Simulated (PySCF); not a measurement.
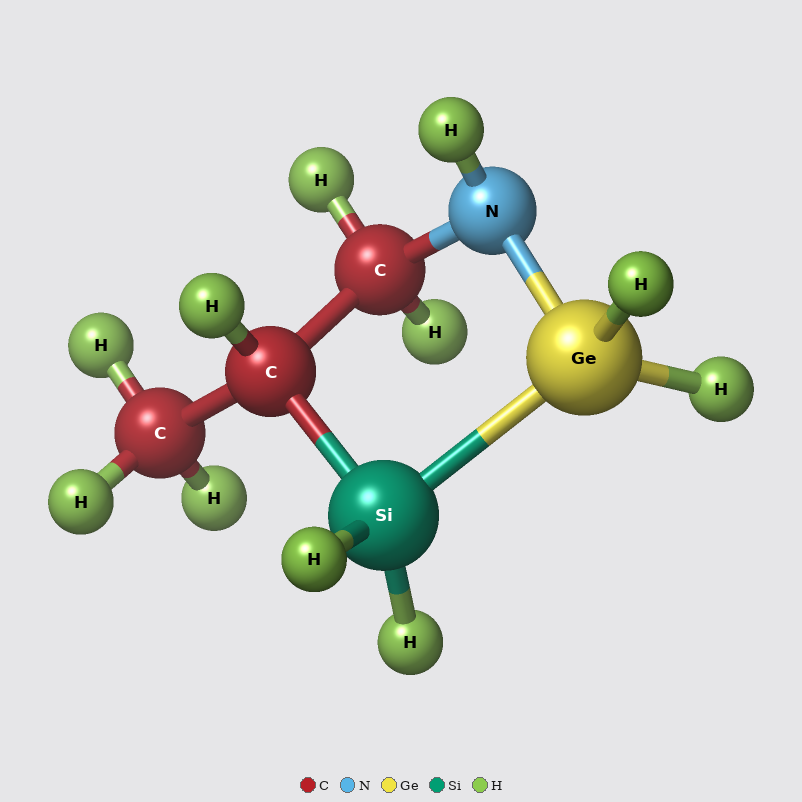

The computed structure is the end point of a GFN2-xTB optimisation. No frequency run is at hand to confirm it as a minimum. Method: CAM-B3LYP/def2-SVPD, gas phase (PySCF 2.14.0). Excitations: vertical, linear response.

What does the calculation give?

The species is C3H11GeNSi (`C[C@@H]1C[NH][GeH2][SiH2]1`).
- dipole moment: 1.64 D
- HOMO energy (Kohn–Sham orbital): −7.70 eV
- LUMO energy (Kohn–Sham orbital): 0.79 eV
- HOMO–LUMO gap: 8.49 eV
- mean static polarisability: 100.2 bohr³
- lowest vertical singlet excitation: 5.30 eV
- its oscillator strength: 0.013
- brightest of the 8 lowest singlets: 6.23 eV
- its oscillator strength: 0.06

The geometry is semi-empirical. Around Ge, Si such bond lengths and angles can be off by a tenth of an ångström or more and by several degrees, and values that hang on the shape move with them.

Time and hardware: the TDDFT CAM-B3LYP/def2-SVPD run behind this (17 atoms in its input) needed 65 s of wall time on one thread of Arm Neoverse V2, with a peak memory of 1 GiB. The host was shared with other jobs, which can slow a run.
